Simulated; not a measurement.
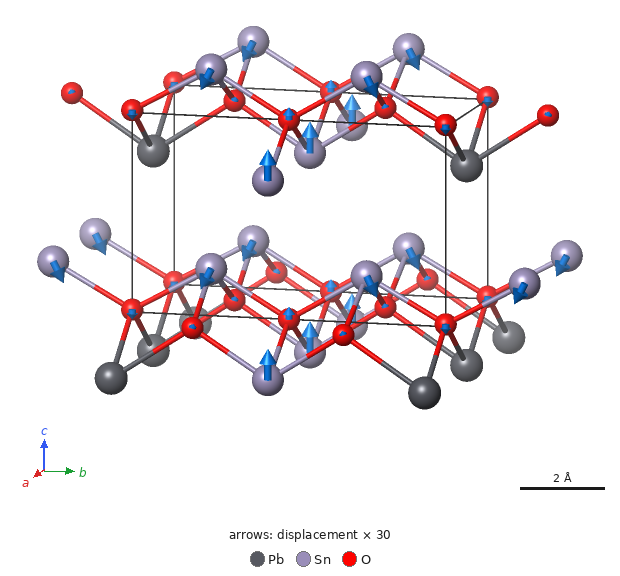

A relaxation of solid Sn$_{3}$PbO$_{4}$ (built on the litharge host type). The starting structure is drawn; blue arrows show the displacements (the part carried along by the change of the cell is left out), magnified 30 times.

A ball-and-stick model of the cell of the calculation, seen slightly off an axis.

These are results of DFT, r2SCAN+rVV10, plane waves, PAW, not measurements. Settings: plane-wave cutoff 500 eV; k-point mesh 6 × 4 × 6; occupations fermi dirac; smearing width 0.02 eV; no spin polarisation; cell and atoms relaxed; force threshold 0.005 eV/Å.

### Atoms of which element are displaced furthest, and by how much?

Tin: up to 0.025 Å, against 0.010 Å for oxygen.

### Describe the change and its energy.

The energy falls by 48.0 meV per cell of the calculation in 5 accepted moves (6 points after the start). The largest force component goes from 0.52 to 0.0021 eV/Å. Pressure: −2.98 GPa at the start and 0.00 GPa at the end. The SCF was repeated once at an unchanged geometry on a basis and grid sized afresh for the cell, which shifted the energy by 0.8 meV per cell of the calculation at most. The largest move relative to the cell is that of a Sn atom, 0.025 Å along +c. Largest moves by element: Sn 0.025 Å, O 0.010 Å, Pb 0.001 Å. The volume changes by −1.9 %, with a 3.888 → 3.842 Å (−1.2 %), b 7.742 → 7.647 Å (−1.2 %), c 4.835 → 4.858 Å (+0.5 %). Near-neighbour distances that change, for instance: O–Sn 2.228 → 2.198 Å, O–Sn 2.205 → 2.176 Å, O–Sn 2.255 → 2.230 Å, O–Pb 2.355 → 2.334 Å. The space group stays Pmm2 (No. 25). Cost: 2.9 min on 2 threads of AMD EPYC 7R13 Processor (Zen 3) (shared host), peak memory 1.1 GiB.
